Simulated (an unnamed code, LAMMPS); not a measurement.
amorphous 88SiO2-12GeO2 (mol %): Lowdin charge (valence less population).

Level of theory: Kohn-Sham DFT, PBE, PAW (set soft_2), plane waves, in the unnamed code. Run with cutoff 420 eV, 1×1×1 k-mesh, Fermi-Dirac occupations, smearing width 0.025 eV, threads 4, repeats 1×1×1, PAW set soft 2. One k-point samples the zone, so gaps and level spacings can miss the band edges.

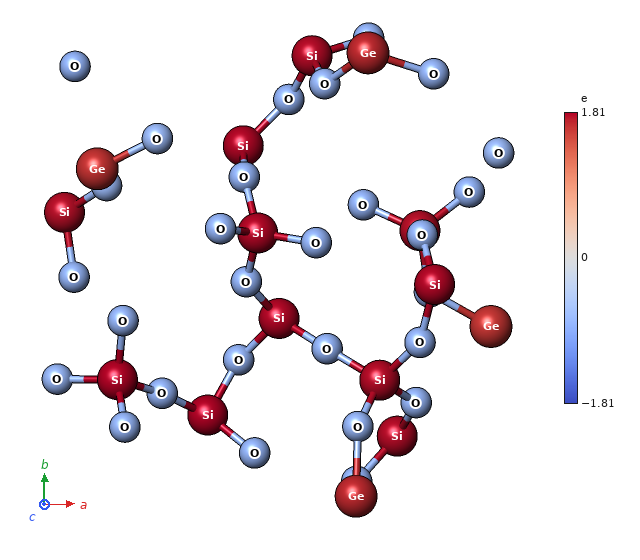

Atoms coloured by Lowdin charge (valence less population). Drawn is a slice 4 Å thick, seen along the normal of the ab plane. Bonds to atoms that aren't drawn are left out.

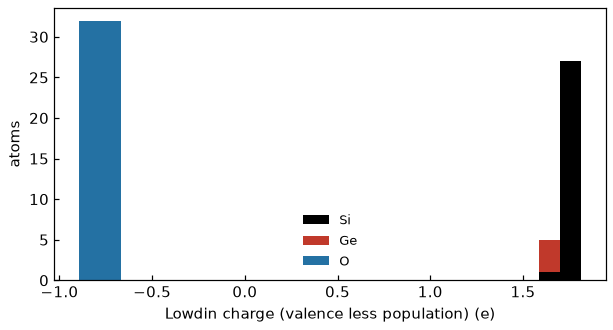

Lowdin charge (valence less population) as a stacked histogram.

**Question.** What does this show?

Electrons move towards the most electronegative element, O, which turns negative. Of the Lowdin charge (valence less population) by atom, the largest in size is 1.81 e, on Si2; means by element: Si 1.78, Ge 1.64, O -0.78.

These charges lack the spilled electrons, 0.07 e an atom on average. Lowdin charge (valence less population) by element, in e:

```
element  atoms   mean  spread (r.m.s.)  least  largest
     Si     28   1.78             0.03   1.66     1.81
     Ge      4   1.64             0.03   1.60     1.68
      O     64  -0.78             0.02  -0.89    -0.71
```

The atoms farthest from the mean of their element:

```
atom        x, y, z (Å)  Lowdin charge (valence less population) (e)
Si17   5.15, 3.61, 9.90                                         1.66
 O44   4.75, 2.38, 9.05                                        -0.89
 O90  11.06, 8.52, 6.59                                        -0.71
 O61   1.40, 7.46, 4.84                                        -0.71
 O68   2.55, 8.84, 6.98                                        -0.72
 O39   1.62, 6.71, 7.79                                        -0.72
Ge31  7.75, 11.04, 7.18                                         1.68
Ge32  11.06, 3.93, 3.70                                         1.60
```

Measured cost of this study's runs, whether or not they are used above (Si7GeO16, 96 atoms), on shared hosts:

| program | run | level | k-mesh | cutoff | hardware | wall time |
| --- | --- | --- | --- | --- | --- | --- |
| unnamed code | SCF | PBE | 1×1×1 | 420 eV | 4 threads of AMD EPYC 9B14 (Zen 4) | 9.4 s |
| unnamed code | cell relaxation | PBE | 1×1×1 | 420 eV | 4 threads of AMD EPYC 9B14 (Zen 4) | 4.1 min |
| unnamed code | SCF and DOS | PBE | 1×1×1 | 420 eV | 4 threads of AMD EPYC 9B14 (Zen 4) | 16 s |
| unnamed code | SCF and DOS | HSE06 | 1×1×1 | 420 eV | 4 threads of AMD EPYC 9B14 (Zen 4) | 3.6 min |
| unnamed code | SCF and DOS | r2SCAN | 1×1×1 | 500 eV | 4 threads of AMD EPYC 9B14 (Zen 4) | 32 s |
| unnamed code | SCF and DOS | PBEsol | 1×1×1 | 420 eV | 4 threads of AMD EPYC 9B14 (Zen 4) | 15 s |

[Logs are printed without paths, hosts, clocks, repeated set-up lines and the standing remarks that a program may print on its own settings, such as how far it seeks lower states.]

[Hosts, paths, dates, database ids (printed as entryN), source tags and the programs' standing remarks are cut or masked in the printed files.]
